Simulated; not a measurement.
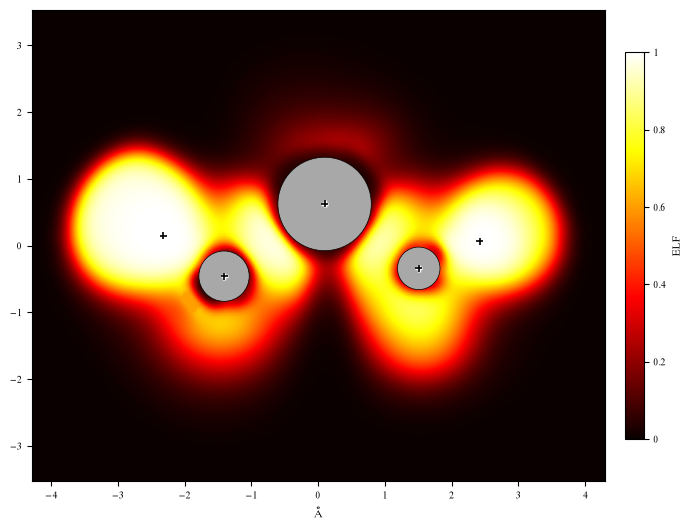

The ELF on a plane through atoms (crosses mark nuclei in the plane; grey discs cover the cores).

Theory: isolated molecule in a Gaussian basis; Kohn-Sham density functional theory, functional PBE0.

Candidates:
A. GaH2O (doublet)
B. CH6FNSi
C. C2H4GaNaO

### Which candidate gave the map?

Candidate B: CH6FNSi on the plane of atoms Si4, C1 and H6, which holds C, N, Si and H. Si–N (1.71 Å): the ELF peaks at about 0.90 between the atoms; a shared but strongly polarised pair. C–Si (1.85 Å): the ELF peaks at about 0.95 between the atoms, as expected for a shared electron pair.

Time and hardware: 3 timed runs behind this (inputs of 4 to 10 atoms) took 4.5 to 11 s of wall time each, on 1 to 2 threads of AMD EPYC 9R45 (Zen 5) or Arm Neoverse V2. The hosts were shared with other jobs. The program was a development build.
